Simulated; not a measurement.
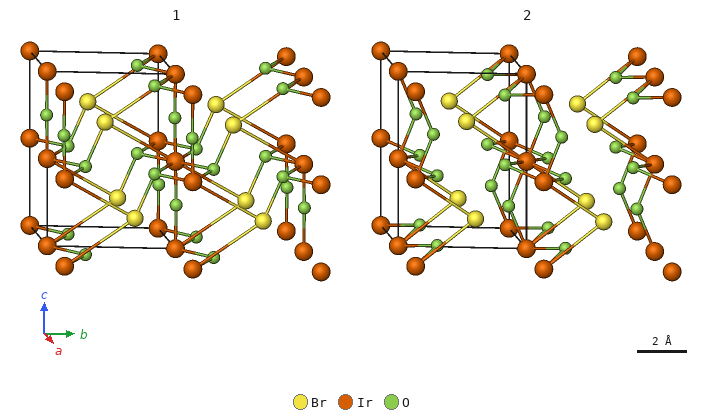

Two geometries of solid IrBrO$_{3}$ (a generated structure, set up in Cmcm), drawn at one scale. One is the start of a relaxation, the other its converged end. Style: ball-and-stick. Shown: the cell of the calculation, repeated 2 × 2 × 1 with one cell outlined, slightly off an axis.

Theory: DFT, PAW plane waves, r2SCAN. Settings: plane-wave cutoff 500 eV; k-point mesh 6 × 6 × 3; occupations fermi dirac; smearing width 0.1 eV; no spin polarisation; atoms relaxed in a fixed cell; force threshold 0.03 eV/Å; at most 60 steps.

### Which one is relaxed?

Structure 1 is the relaxed one. The start is a swapped structure. Over 7 accepted moves (8 points after the start) the energy falls by 3.114 eV per cell of the calculation. Largest force component: 2.2 eV/Å at the start, 0.0078 eV/Å at the end. 1 step only repeated the SCF at the same geometry. The largest moves, 0.78 Å, are those of O atoms. By element the largest moves are O 0.78 Å, Br 0.44 Å. Ir stays in place. The cell stays as it was. Some distances before and after: Br–O 2.554 → 2.020 Å, Br–O 2.513 → 3.007 Å, Br–Ir 3.133 → 3.498 Å, Ir–O 2.005 → 1.860 Å. Bond angles that change, for instance: Ir–O–Ir 136.1° → 178.4°, O–Ir–O 100.5° → 104.3°, O–Ir–O 79.5° → 75.7°. The space group stays Cmcm (No. 63).

The run behind this (10 atoms in its input) took 92 s of wall time on 2 threads (processor not recorded). The command was `dft run input.yaml --threads 2 --pin off --max-ram 3584MiB --backend cpu --events-out ev --progress --plain --runs-dir out`. The program was a development build.
